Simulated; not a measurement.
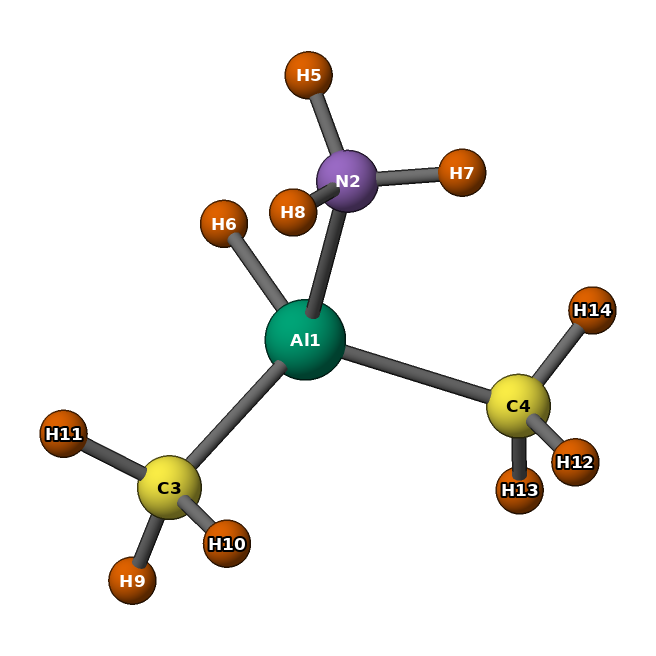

The questions are on Mulliken charges. The computed geometry is a stationary point of PBE0-D4/def2-TZVP, a saddle point of order 1. Method: RKS PBE0-D4/def2-TZVP.

### Which atom carries the highest charge (most positive or least negative)?

Al1 (0.41 e).

### And the lowest?

C3, C4 (−0.65 e).

List the Mulliken charges.

| atom | value (e) |
| --- | --- |
| Al1 | 0.41 |
| N2 | −0.56 |
| C3 | −0.65 |
| C4 | −0.65 |
| H5 | 0.29 |
| H6 | −0.16 |
| H7 | 0.29 |
| H8 | 0.29 |
| H9 | 0.13 |
| H10 | 0.12 |
| H11 | 0.12 |
| H12 | 0.12 |
| H13 | 0.13 |
| H14 | 0.12 |

Mulliken values depend strongly on the basis set and can even reverse the polarity of a bond.

Time and hardware: a run of the PBE0-D4/def2-TZVP calculation behind this (14 atoms in its input) took 29 s on 4 threads of Arm Neoverse V2. The host was shared with other jobs. The program was a development build.
